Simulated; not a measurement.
# TcCl2 (1T sheet): Hubbard U and Hund's J by constrained RPA

Aim: U, U′ and J for the Tc t2g shell of TcCl2 (1T sheet).

Program: an electronic-structure code. Level of theory: non-magnetic PBEsol, then constrained RPA, plane waves, PAW. Results are calculated unless marked as measured.

### Step 1. The structure

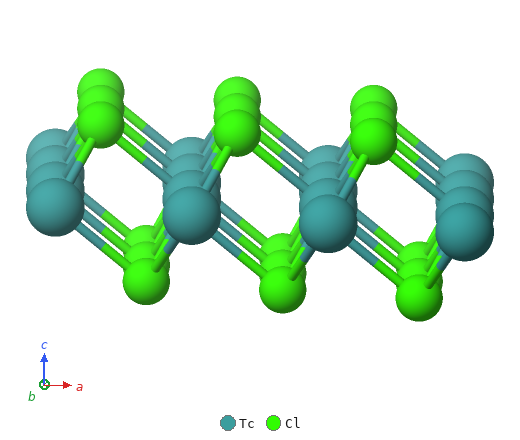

Start, viewed nearly edge on; technetium teal, chlorine green. 3×3×1 cells are drawn. Some periodic images of atoms are drawn too.

The cell holds 3 atoms: 1 Tc and 2 Cl. Its edges and angles: a = 3.234 Å, b = 3.234 Å, c = 30.112 Å, α = 90.0°, β = 90.0°, γ = 120.0°. Vacuum lies along c.

The structure was relaxed with PBEsol. The structure was generated from a model, not taken from a measurement. At the settings of the band run the largest force is still 0.11 eV/Å. The runs that relaxed it are not among those shown. The program's search for lower electronic states was switched off, so nothing shows that the state found is the lowest. The default PAW set here is soft_2. Its files were made with PBE. The Coulomb interaction is cut off across the vacuum.

### Step 2. PBEsol bands and orbital weights

This step: DFT, PBEsol, plane waves, PAW.

Input file input.yaml:

```yaml
crystal:
  lattice:
    - [0.0, 2.28695638, 2.28695638]
    - [2.28695638, -2.28695638, 0.0]
    - [17.38503569, 17.38503569, -17.38503569]
  atoms:
    - { symbol: Tc, position: [0.0, 0.0, 0.3180797022] }
    - { symbol: Cl, position: [0.3333333333, 0.6666666667, 0.3689286205] }
    - { symbol: Cl, position: [0.6666666667, 0.3333333333, 0.2672307839] }
  periodic: [true, true, false]
kpoints:
  mp_grid: { grid: [9, 9, 1] }
  band_path:
    path:
      - [0.0, 0.0, 0.0]
      - [0.5, 0.0, 0.0]
      - [0.33333333, 0.33333333, 0.0]
      - [0.0, 0.0, 0.0]
    npoints: 10
hamiltonian:
  xc: pbesol
scf:
  occupations: { method: gaussian, width: 0.08 }
  n_extra_bands: 19
  max_iter: 150
  lower_state_search: "off"
output:
  eigenvalues: true
  forces: true
  stress: true
  fatbands: true
  write_density: true
  write_potential: true
  elf: true
  volumetric_format: npy
```

Launch:

```console
> dft run input.yaml --threads 8 --pin off --max-ram 14745MiB --backend cpu --events-out ev --progress --plain --runs-dir out
```

Numbers of over 12 decimals in the logs are rounded to 6 here.

What it wrote:

```text
scf.n_extra_bands = 19 over 15 filled bands (N_el = 29.0): the run solves 34 bands
Engine: dft, aarch64-unknown-linux-gnu
Pseudopotentials: kind: paw
Pseudopotential: Tc, paw, valence charge 15, recommended cutoff 500 eV (normal), Tc.paw
Pseudopotential: Cl, paw, valence charge 7, recommended cutoff 420 eV (normal), Cl.paw
Functional definition: PBEsol
  exchange = pbesol_x
  correlation = pbesol_c
Crystal: 3 atoms, lattice volume = 272.780 Å³
Basis set: ecut = 500 eV, 6859 PW (Γ), exchange–correlation on 48×48×450 points (8 copies of the dense FFT grid, shifted against one another)
Bands: 34, of which v1, the nominal top of the filled ones, is band 15 counted from 1 (14 counted from 0)
Symmetry: 12 space group operations
Space group: P-3m1 (ITA 164), of the structure as read, at distance tolerance 6.5e-5 Å
k-points: 12 of 81
Non-local potential: Tc, projectors of the file, l = 0: 3, l = 1: 3, l = 2: 2, l = 3: 2
Non-local potential: Cl, projectors of the file, l = 0: 2, l = 1: 2, l = 2: 2
PAW form: soft (Blöchl's): semilocal exchange-correlation on the pseudo side does not see the compensation charge
PAW frozen core: Tc, regenerated for the run's functional, and the local potential with it (the file was generated under x = pbe(κ = 0.804, μ = 0.219515), c = pbe(β = 0.066725))
PAW frozen core: Cl, regenerated for the run's functional, and the local potential with it (the file was generated under x = pbe(κ = 0.804, μ = 0.219515), c = pbe(β = 0.066725))
PAW one-centre angular grid: Tc, 590 points (default); XC on 64 Gauss nodes
PAW one-centre angular grid: Cl, 110 points (default); XC on 64 Gauss nodes
Initial density: superposition of atomic densities (neutral atoms: chi_scale 0, normalization atom)
Initial wavefunctions: pseudopotential atomic-orbital guess
Functional: x = pbesol(κ = 0.804, μ = 0.123457), c = pbesol(β = 0.046)
SCF iter   1: F=—  HF=-7460.734343 eV  |F-HF|=—  |Δ(HF+E_count)|=         —  Δρ=3.09e-2  dr2=4.08e0  ethr=3.10e-3  ⟨swp⟩=11.9  Hψ=3358  notcnv=0  defer=93
preconditioner: auto → LDOS  [insulator: Δε(μ)=0.163 eV  Ē_g=15.473 eV  σ=0.080 eV  W_gap=0.81  n_scr=16 (ndim 8)  ℏωp=10.3 eV  f_vac=0.774  D(μ)=1.66/eV (n_scr^D=10)  ε∞_Penn≈1.4  β→1.0]
SCF iter   2: F=—  HF=-7460.929941 eV  |F-HF|=—  |Δ(HF+E_count)|=   1.96e-1  Δρ=2.49e-2  dr2=5.36e0  ethr=3.10e-3  ⟨swp⟩=4.4  Hψ=881  notcnv=0  defer=157
SCF iter   3: F=—  HF=-7459.943511 eV  |F-HF|=—  |Δ(HF+E_count)|=   9.86e-1  Δρ=6.58e-3  dr2=4.38e-2  ethr=3.10e-3  ⟨swp⟩=3.2  Hψ=771  notcnv=0  defer=143
SCF iter   4: F=—  HF=-7459.940531 eV  |F-HF|=—  |Δ(HF+E_count)|=   2.98e-3  Δρ=1.68e-3  dr2=7.14e-3  ethr=1.51e-4  ⟨swp⟩=3.0  Hψ=779  notcnv=0  defer=150
SCF iter   5: F=—  HF=-7459.938990 eV  |F-HF|=—  |Δ(HF+E_count)|=   1.54e-3  Δρ=4.71e-4  dr2=4.26e-4  ethr=2.46e-5  ⟨swp⟩=3.3  Hψ=600  notcnv=0  defer=150
SCF iter   6: F=—  HF=-7459.939068 eV  |F-HF|=—  |Δ(HF+E_count)|=   7.88e-5  Δρ=1.75e-4  dr2=9.47e-5  ethr=1.47e-6  ⟨swp⟩=3.3  Hψ=554  notcnv=0  defer=150
SCF iter   7: F=—  HF=-7459.939087 eV  |F-HF|=—  |Δ(HF+E_count)|=   1.86e-5  Δρ=6.67e-5  dr2=1.70e-5  ethr=3.27e-7  ⟨swp⟩=2.2  Hψ=471  notcnv=0  defer=150
SCF iter   8: F=—  HF=-7459.939092 eV  |F-HF|=—  |Δ(HF+E_count)|=   5.35e-6  Δρ=2.02e-5  dr2=1.25e-6  ethr=5.87e-8  ⟨swp⟩=3.0  Hψ=433  notcnv=0  defer=150
SCF iter   9: F=-7459.939093 eV  HF=-7459.939093 eV  |F-HF|=2.53e-8  |Δ(HF+E_count)|=   7.62e-7  Δρ=2.85e-6  dr2=1.87e-8  ethr=3.45e-10  ⟨swp⟩=29.2  Hψ=5822  notcnv=0
SCF 1 converged in 9 iterations: F = -7459.939093 eV  dr2 = 1.87e-8
  greatest PAW one-centre occupation: 0.989 electrons in one spin orbital (limit 2), on the Tc atom at site 0 (counted from 0), in its partial waves of l = 0
NSCF: frozen V_eff on 31 k-points
WARN: The input density's exchange-correlation potential varies sharply where the density is thin. Do not read a vacuum level from v_tot or v_xc, or from such a field of the output density. On a cell that repeats whose density bears no net charge and no dipole along the vacuum's axis use v_es (v_loc + v_h of the components); under efield.dipole_correction with no amplitude use v_es + v_field, which holds any external [...]
SCF converged after 9 iterations
Free energy (F): -7459.939093 eV
Harris-Foulkes:  -7459.939093 eV  (|F-HF|=2.53e-8)
Internal energy: -7459.928564 eV  (E = F + TS)
E sigma→0 (E₀):  -7459.933828 eV
Entropy (-TS):   -0.010529 eV (-3.510 meV/atom)
Fermi energy:    -3.769974 eV
--- Per-component energies (eV) ---
  E_band       = -636.976492
  E_kinetic    = 950.538680
  E_local      = -53911.116661  (includes V_loc(G=0)·N_el)
  E_nonlocal   = 347.079237
  E_hartree    = 26314.621610
  E_xc         = -449.275234
  E_vxc        = -536.152707  (∫ρ·V_xc dr)
  E_paw        = -4503.561634  (= ΣΔE_a)
  E_vpaw       = -116.579764  (= ΣTr[D̂ρ^β])
  E_aug_tail   = 0.000061  (compensation charges beyond the density's cutoff)
  E_ewald      = 23791.401668
  E_core_change = 0.383709  (= ΣΔE_core)
  E_smearing   = -0.010529  (= −TS)
  E_closure    = 0.000000  (closes the sum)
  Σ components = -7459.939093   (vs F -7459.939093, Δ=0.00e0)
--- Forces (eV/Å), atoms counted from 1 ---
  atom   1  Tc     0.00000000     0.00000000    -0.00000000
  atom   2  Cl    -0.06612663    -0.06612663     0.06612663
  atom   3  Cl     0.06612663     0.06612663    -0.06612663
  max |Σ_I F_I| component: 1.39e-17 eV/Å
--- 2D stress c σ (N/m, compression-positive) ---
        0.359010      -0.179505       0.179505
       -0.179505       0.359010       0.179505
        0.179505       0.179505       0.359010
  P = ½ c Tr σ = 0.5385 N/m
--- Band table (eV; the first three rows and the last of 12) ---
  k-point 0: bands = [... 11 lower, -7.7529, -5.8700, -5.5602, -5.5602, -3.1796, -3.1796, -0.9822 (-0.9823°), -0.3997 (-0.4038°), ... 15 higher]
  k-point 1: bands = [... 11 lower, -8.0301, -5.8583, -5.3632, -5.2408, -3.4078, -3.1777, -0.5740 (-0.5743°), -0.1425 (-0.1471°), ... 15 higher]
  k-point 2: bands = [... 11 lower, -8.4444, -6.1778, -4.8563, -4.6698, -3.3648, -3.0948, 0.2783 (0.2775°), 0.5533 (0.5492°), ... 15 higher]
  k-point 11: bands = [... 11 lower, -10.1164, -4.6123, -4.6123, -4.4375, -2.5807, -2.5807, 1.8018, 3.0348, ... 15 higher]
  ° read free of the cell's end (the report's vacuum.weakly_bound_levels)
```

Run time: 5.3 s. Hardware: 8 threads of Arm Neoverse V2, shared host; peak memory 0.87 GiB; 38 s of CPU time.

The electronic bands at the labelled points (eV, zero at the Fermi level):

```
point  band 12  band 13  band 14  band 15  band 16  band 17  band 18  band 19
    Γ    -3.98    -2.10    -1.79    -1.79     0.59     0.59     2.79     3.37
    M    -4.93    -3.11     0.04     0.26     1.00     1.97     3.88     4.49
    K    -6.35    -0.84    -0.84    -0.67     1.19     1.19     5.57     6.80
    Γ    -3.98    -2.10    -1.79    -1.79     0.59     0.59     2.79     3.37
```

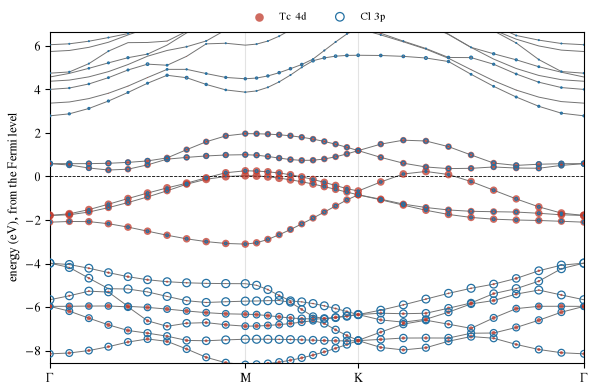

Electronic bands along the path; dots are coloured as in the legend, and their area grows with the weight.

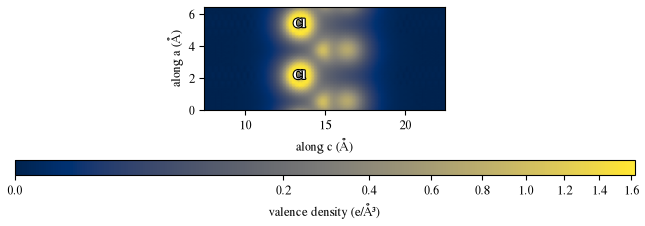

Valence density in the ca plane at fractional y = 0.333, with atoms of Cl within 0.2 Å of it. It is the smooth field of the valence electrons, not physical close to the nuclei. The colour scale is stretched toward low values. The far vacuum is left out of the map.

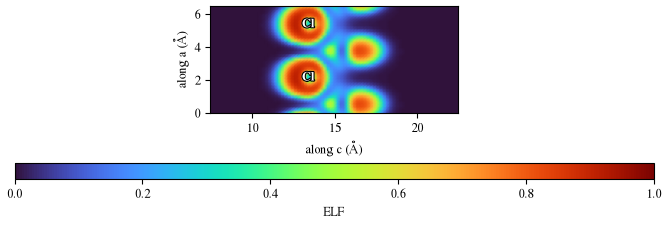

ELF in the ca plane at fractional y = 0.333, with atoms of Cl within 0.2 Å of it. It is the smooth field of the valence electrons, not physical close to the nuclei. The far vacuum is left out of the map.

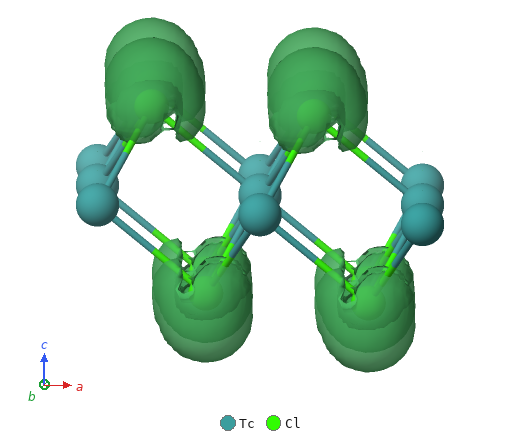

Surface of ELF = 0.83. 2×2×1 cells are drawn.

### Step 3. Constrained RPA: Tc t2g, bands v3 to v1, 6×6×1 mesh, medium accuracy

Constrained RPA screens the interaction with every transition except those inside the target bands, which a later many-body model would treat itself.

This step: constrained RPA on PBEsol, plane waves, PAW.

input.yaml, the sections that differ from step 2:

```yaml
kpoints:
  mp_grid: { grid: [9, 9, 1] }
output:
  crpa:
    kmesh: [6, 6, 1]
    target_bands: [v3, v1]
    projections: [{ species: Tc, l: d, shell: 4, orbitals: [dxz, dyz, dxy] }]
  local_orbitals:
    kmesh: [12, 12, 1]
    orbitals: [{ species: Tc, l: d, shell: 4, orbitals: [dxz, dyz, dxy] }]
    window: { bands: [v3, v1] }
    seedname: lo
# crystal, hamiltonian, scf: as in step 2
```

What it wrote:

```text
[...]
Crystal: 3 atoms, lattice volume = 272.780 Å³
Basis set: ecut = 500 eV, 6859 PW (Γ)
Bands: 34, of which v1, the nominal top of the filled ones, is band 15 counted from 1 (14 counted from 0)
Symmetry: 12 space group operations
[...]
k-points: 12 of 81
[...]
SCF iter   1: F=—  HF=-7460.734324 eV  |F-HF|=—  |Δ(HF+E_count)|=         —  Δρ=3.09e-2  dr2=4.08e0  ethr=3.10e-3  ⟨swp⟩=11.9  Hψ=3358  notcnv=0  defer=93
[...]
SCF iter   9: F=-7459.939084 eV  HF=-7459.939084 eV  |F-HF|=1.16e-8  |Δ(HF+E_count)|=   8.86e-7  Δρ=2.78e-6  dr2=1.93e-8  ethr=3.45e-10  ⟨swp⟩=18.3  Hψ=4096  notcnv=0
SCF 1 converged in 9 iterations: F = -7459.939084 eV  dr2 = 1.93e-8
[...]
NSCF: frozen V_eff on 22 k-points
[...]
cRPA screening: q 1/36
cRPA screening: q 2/36
cRPA screening: q 8/36 (q-point 3)
cRPA screening: q 14/36 (q-point 4)
cRPA screening: q 17/36 (q-point 8)
cRPA screening: q 23/36 (q-point 9)
cRPA screening: q 35/36 (q-point 15)
SCF converged after 9 iterations
Free energy (F): -7459.939084 eV
[...]
Internal energy: -7459.928555 eV  (E = F + TS)
E sigma→0 (E₀):  -7459.933819 eV
Entropy (-TS):   -0.010529 eV (-3.510 meV/atom)
Fermi energy:    -3.769893 eV
[...]
--- Band table (eV; the first three rows and the last of 12) ---
  k-point 0: bands = [... 11 lower, -7.7528, -5.8699, -5.5601, -5.5601, -3.1795, -3.1795, -0.9811, -0.3988, ... 15 higher]
  k-point 1: bands = [... 11 lower, -8.0301, -5.8582, -5.3631, -5.2407, -3.4077, -3.1776, -0.5727, -0.1418, ... 15 higher]
  k-point 2: bands = [... 11 lower, -8.4443, -6.1778, -4.8562, -4.6697, -3.3647, -3.0947, 0.2797, 0.5541, ... 15 higher]
  k-point 11: bands = [... 11 lower, -10.1163, -4.6122, -4.6122, -4.4374, -2.5806, -2.5806, 1.8019, 3.0350, ... 15 higher]
  the weakly bound empty levels are not read free of the cell's end (no_gap_told)
--- cRPA (band scheme, projected local orbitals): target bands 13..15 (1-based), 3 Wannier function(s), 6×6×1 mesh, 30 bands' worth read of 35 solved, ecut_chi 136.0 eV, v(q+G=0) probe_charge, pair densities all_electron ---
  χ-basis size per q: N_G = 939..1011
  window electrons = 5.0000, filled by tetrahedron_uncorrected; constrained ε̄⁻¹(q = 0, 0) head = 0.604690; min gauge Gram eig = 0.7302
  Kanamori averages over each shell's own Wannier functions (sites counted from 0, functions from 1):
    Site 0, 4D, 3 of 5 d orbitals (Wannier functions 1, 2, 3; wannier90's mr 2, 3, 5):
      screened: U = 3.3173 eV, U' = 2.6508 eV, J = 0.3084 eV
      screened, to within: U = 1.1e-2 eV, U' = 1.1e-2 eV, J = 9.2e-4 eV
      bare: V = 12.1891 eV, V' = 11.2365 eV, J = 0.4494 eV
  Hermiticity witness max|P − P†| over intra, direct and exchange elements: 7.11e-15 eV (screened), 1.83e-17 eV (bare)
  Reality witness max|Im| over intra, direct and exchange elements: 3.92e-17 eV (screened), 1.49e-17 eV (bare)
```

Elapsed: 54 s, on 8 threads; peak memory 2.6 GiB.

This step gave:

```
U                                                 : 3.317 eV
U prime (inter-orbital)                           : 2.651 eV
J                                                 : 0.3084 eV
bare V                                            : 12.19 eV
bare J                                            : 0.4494 eV
stated bound on U                                 : 0.01046 eV
U over bare V                                     : 0.2722
electrons in the window                           : 5.000
head of the constrained inverse dielectric matrix : 0.6047
least eigenvalue of the projection's overlap      : 0.7302
target functions                                  : 3
bands in the sums                                 : 30
r.m.s. miss of the model bands                    : 0.001170 eV
width of the target bands                         : 3.369 eV
weight of the projected orbitals in the window    : 0.8594
```

On the Tc t2g shell, screening brings the on-site interaction from 12.2 eV down to U = 3.32 eV.

Kanamori averages over each shell's functions. Crpa shells, by row:

```
site  element  shell  orbitals  U (eV)  U' (eV)  J (eV)  bare V (eV)  bare V' (eV)  bare J (eV)  bound on U (eV)
   1       Tc     4D         3   3.317    2.651  0.3084        12.19         11.24       0.4494          0.01046
```

Density-density elements U_iijj, eV. U matrix, by row:

```
orbital  Tc1 dxz  Tc1 dyz  Tc1 dxy
Tc1 dxz    3.317    2.651    2.651
Tc1 dyz    2.651    3.317    2.651
Tc1 dxy    2.651    2.651    3.317
```

Exchange elements U_ijji, eV. J matrix, by row:

```
orbital  Tc1 dxz  Tc1 dyz  Tc1 dxy
Tc1 dxz        -    0.308    0.308
Tc1 dyz    0.308        -    0.308
Tc1 dxy    0.308    0.308        -
```

Projected local orbitals of the target window. Electronic bands along the path, in eV, zero at the Fermi level; # counts the bands kept:

```
point     #1     #2     #3
    Γ  -2.10  -1.79  -1.79
    M  -3.11   0.04   0.26
    K  -0.84  -0.84  -0.67
    Γ  -2.10  -1.79  -1.79
```

The same for Kohn-Sham, solved directly:

```
point     #1     #2     #3
    Γ  -2.10  -1.79  -1.79
    M  -3.11   0.04   0.26
    K  -0.84  -0.84  -0.67
    Γ  -2.10  -1.79  -1.79
```

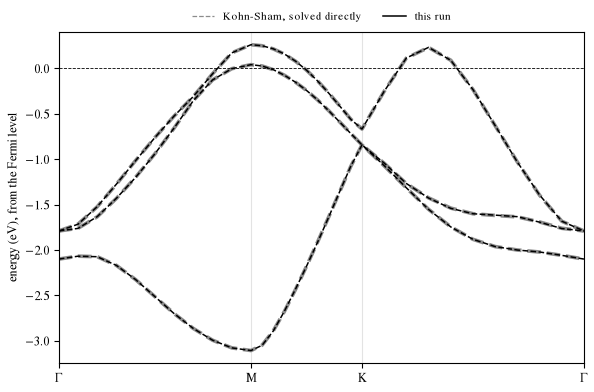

Electronic bands along the path; dashed: Kohn-Sham, solved directly.

Onsite levels, by row:

```
orbital  level less Fermi level (eV)
Tc1 dxz                       -1.136
Tc1 dyz                       -1.136
Tc1 dxy                       -1.136
```

Largest distinct elements between sites. Hoppings, by row:

```
   from       to     cell  distance (Å)   t (eV)
Tc1 dxz  Tc1 dxz  -1 -1 0         3.234  -0.6395
Tc1 dxy  Tc1 dxy  -1 -1 0         3.234   0.1423
Tc1 dxy  Tc1 dxz    1 1 0         3.234   0.0313
Tc1 dxz  Tc1 dxz  -3 -3 0         9.703  -0.0268
Tc1 dxy  Tc1 dyz    2 2 0         6.468   0.0118
Tc1 dxy  Tc1 dxy    2 1 0         5.602   0.0116
Tc1 dxy  Tc1 dyz    1 3 0         8.557   -0.009
Tc1 dxz  Tc1 dxy    2 1 0         5.602  -0.0087
Tc1 dxz  Tc1 dxz    2 2 0         6.468   -0.006
Tc1 dxy  Tc1 dxz    1 3 0         8.557   0.0058
Tc1 dxy  Tc1 dxy    0 4 0         12.94  -0.0055
Tc1 dxy  Tc1 dxy  -1 -2 0         5.602   0.0048
```

(Part 1 of 3 ends here.)

[Paths, hosts, dates, memory and timing lines, banners, echoed tables and standing remarks are left out of the program output.]

[Logs are printed without paths, hosts, clocks, repeated set-up lines and the standing remarks that a program may print on its own settings, such as how far it seeks lower states.]

[Runs of the session that timed out or met a known fault of the program may be left out.]

[Hosts, paths, dates, database ids (printed as entryN), source tags and the programs' standing remarks are cut or masked in the printed files.]
